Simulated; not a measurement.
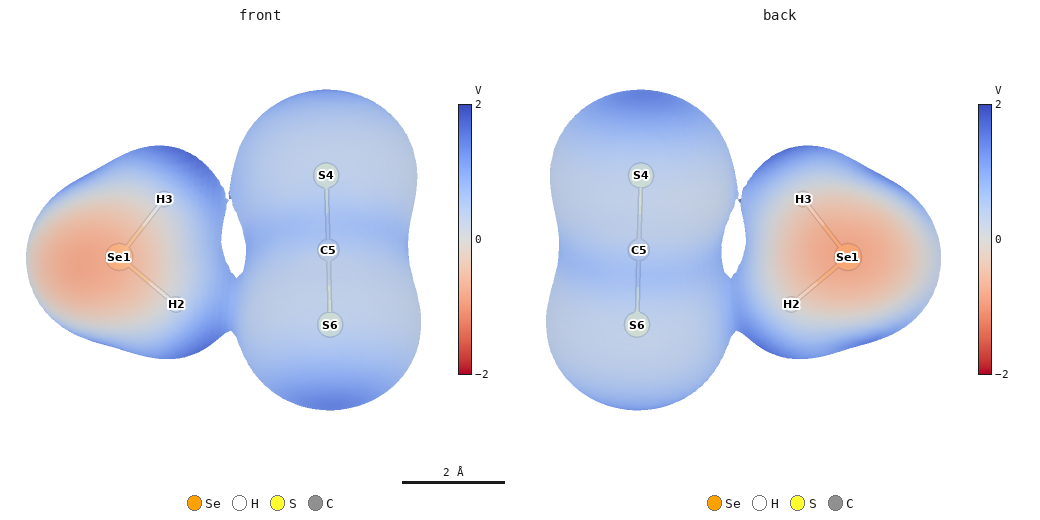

The picture shows: H$_{2}$Se···CS$_{2}$ (SMILES [SeH2].S=C=S). The electrostatic potential painted on the density surface at 0.004 e/bohr³, seen from the front and from behind; red is negative and blue positive.

Geometry: PBE0-D4/def2-TZVP.

The calculation used an electronic-structure code, RKS PBE0-D4/def2-TZVPPD.

Input

```
crystal:
  periodic: [false, false, false]
  atoms:
    - {symbol: Se, position_ang: [-0.352667, -0.018193, -2.373995]}
    - {symbol: H, position_ang: [-1.101300, 0.356255, -1.168846]}
    - {symbol: H, position_ang: [0.888473, -0.130344, -1.600054]}
    - {symbol: S, position_ang: [1.452386, -0.942442, 1.524339]}
    - {symbol: C, position_ang: [0.189226, -0.069422, 1.717148]}
    - {symbol: S, position_ang: [-1.076117, 0.804246, 1.901409]}
basis:
  gaussian: {orbitals: "def2-TZVPPD.json"}
hamiltonian: {xc: pbe0, dispersion: d4}
output: {orbitals: {seedname: orbitals}}
```

Launched as:

```sh
dft run in.yaml --threads 4 --pin off --events-out ev --progress --plain --max-ram 9574MiB
```

Q: Which sites attract a positive test charge, and which a negative one?

A: A positive charge is drawn to the negative regions and a negative charge to the positive ones. The most negative region (about −0.8 V, or −18 kcal/mol for a unit charge) lies over Se1, the most positive (about +1.6 V, or +37 kcal/mol for a unit charge) over H2 and H3.

Run time: the PBE0-D4/def2-TZVPPD run behind this (6 atoms in its input) took 1.2 s of wall time on 4 threads of AMD EPYC 9R45. The host was shared with other jobs. The program was a development build.
